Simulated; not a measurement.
Single-point calculation of PN

- system: PN
- method: RPA (PBE)/def2-TZVP, RKS

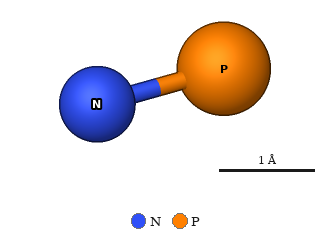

The input geometry (ball-and-stick view, seen at a tilt). Bond lengths as drawn: N–P 1.49 Å.

### Summary

- outcome: converged
- total energy: −395.682260 hartree
- SCF energy: −395.882864 hartree
- correlation energy: −0.530743 hartree
- basis functions: 68
- SCF solution under orbital rotations: stable
- hardware: 1 thread of Intel Xeon @ 2.50GHz (Skylake/Cascade Lake), 189 GiB of memory available, shared host
- wall time: 2.8 s
- peak memory: 0.11 GiB

### Input file
```yaml
crystal:
  periodic: [false, false, false]
  atoms:
    - {symbol: "N", position_ang: [3.401390, -0.990980, -0.166170]}
    - {symbol: P, position_ang: [2.795080, -2.345230, -0.021020]}
basis:
  gaussian: {orbitals: def2-TZVP}
hamiltonian: {xc: {name: PBE}}
correlation: {method: rpa, frozen_orbitals: {"N": 1, P: 5}}
```

Command:
```bash
dft run in.yaml --threads 1 --pin off --max-ram 2610MiB --events-out events.jsonl --progress --plain --runs-dir runs
```

### Log
```
Functional definition: PBE
  name "PBE"
  parameter kappa = 0.804
  parameter beta = 0.06672455060314922
  exchange = pbe_x(kappa = kappa, mu = beta*pi^2/3)
  correlation = pbe_c(beta = beta)
412 factors; integrals over basis functions are off by at most 1.1e-3 eV
mean field evaluation 1: about -10756.9176 eV, gradient 8.4e1 eV
mean field evaluation 2: about -10756.9106 eV, gradient 8.4e1 eV
mean field evaluation 4: about -10769.8942 eV, gradient 2.7e1 eV
mean field evaluation 8: about -10772.5212 eV, gradient 5.6e-1 eV
mean field evaluation 16: about -10772.5215 eV, gradient 6.4e-5 eV
mean field evaluation 32: about -10731.2208 eV, gradient 3.7e1 eV
mean field -10772.52149103 eV, -395.8828629180 hartree, gradient 2.9e-6 eV, S^2 0.000000; 0 other end points of the search recorded, 0 dependent functions left out
6 core orbitals not correlated: weight in the atoms' cores, before any rotation towards them, 1.000 or more for the frozen orbitals, at most 0.000 for the correlated occupied ones
reference -10752.62055026 eV, -395.1515168340 hartree; 5, 5 occupied and 57, 57 virtual orbitals, 412 factors
Total energy: -10767.06280878 eV, -395.6822600453 hartree
```
